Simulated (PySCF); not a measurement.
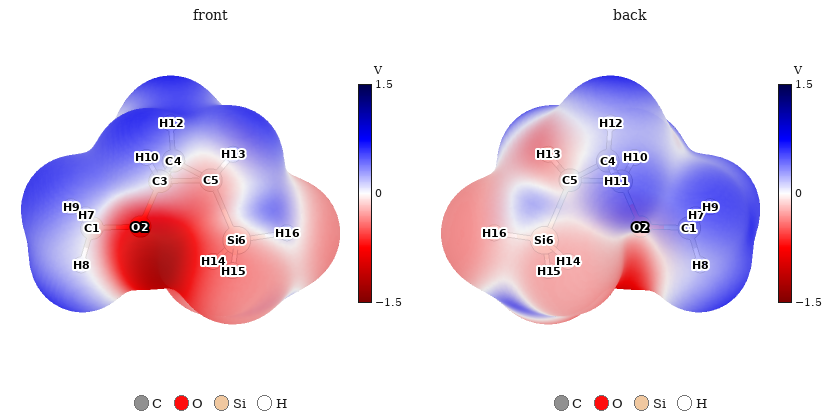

The picture shows: C4H10OSi. The electrostatic potential painted on the density surface at 0.001 e/bohr³, seen from the front and from behind; red is negative and blue positive.

Geometry: GFN2-xTB.

Theory: PBE0/pcSseg-1, SCF density, gas phase, non-relativistic (PySCF 2.14.0).

```tsv
atom	x (Å)	y (Å)	z (Å)
C	2.1397	0.5367	-0.5381
O	0.8573	0.8128	-0.0283
C	0.3859	-0.1497	0.8643
C	-0.1820	-1.4275	0.3283
C	-1.0931	-0.3436	0.8418
Si	-1.9886	0.7501	-0.4072
H	2.1616	-0.4175	-1.0767
H	2.3840	1.3473	-1.2219
H	2.8837	0.5028	0.2671
H	0.9404	-0.1872	1.8023
H	-0.1416	-1.5895	-0.7381
H	-0.0564	-2.3259	0.9153
H	-1.5715	-0.5317	1.7940
H	-1.5788	0.4009	-1.7675
H	-1.7246	2.1568	-0.1202
H	-3.4237	0.4741	-0.2576
```

Which sites attract a positive test charge, and which a negative one?

Answer. A positive charge is drawn to the negative regions and a negative charge to the positive ones. The most negative region (about −1.2 V) lies over O2, the most positive (about +0.6 V) over the C and H atoms. O2 is a likely acceptor of a hydrogen bond.

What dipole moment does the calculation give?

Answer. Its dipole moment is 1.99 D.

Cost: the PBE0/pcSseg-1 NMR shielding run behind this (16 atoms in its input) needed 39 s of wall time on one thread of Arm Neoverse N1, with a peak memory of 0.73 GiB. The host was shared with other jobs.
